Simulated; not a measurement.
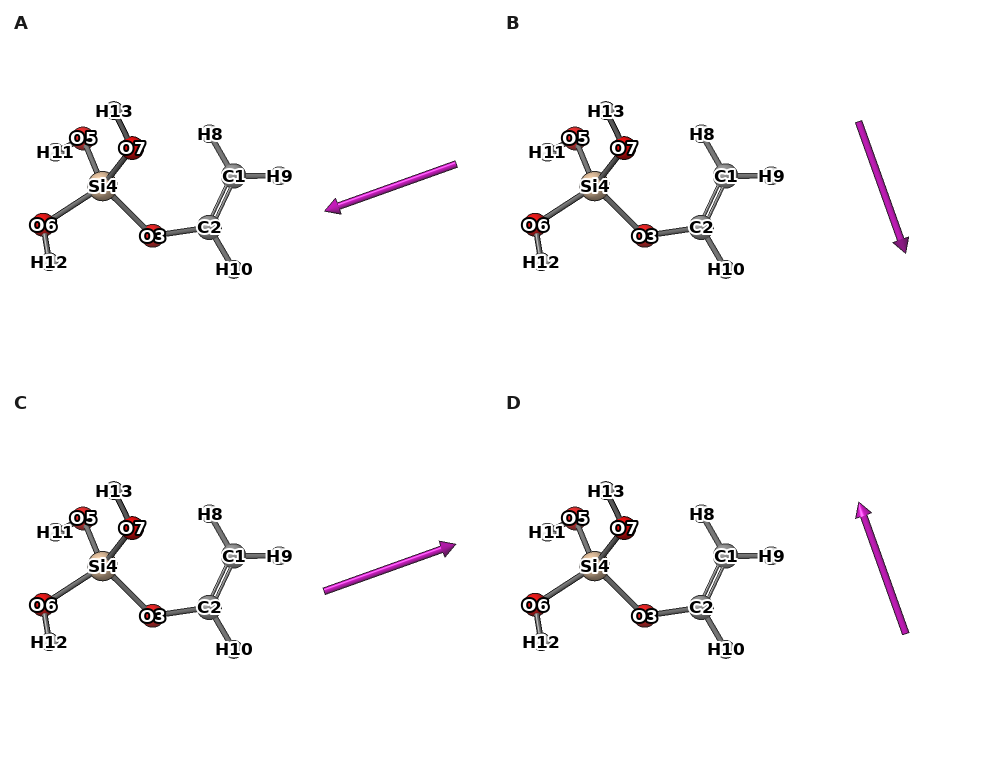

The same molecule four times, each with an arrow. Computed geometry: PBE0-D4/def2-TZVP optimisation. No frequency run is at hand to confirm it as a minimum. Properties computed with RKS r2SCAN-D4/def2-TZVPP.

**Which arrow points along the dipole moment, from the negative to the positive end?**

A. The dipole moment is 0.98 D; it points from the side of H9 to the side of O6, H12 (the outermost atoms at the two ends).

Timing: the r2SCAN-D4/def2-TZVPP single point behind this (13 atoms in its input) took 3.3 s (wall time) on one NVIDIA H100 GPU, with 2 threads of AMD EPYC 7R13. The host and GPU were shared, and the program was a development build.
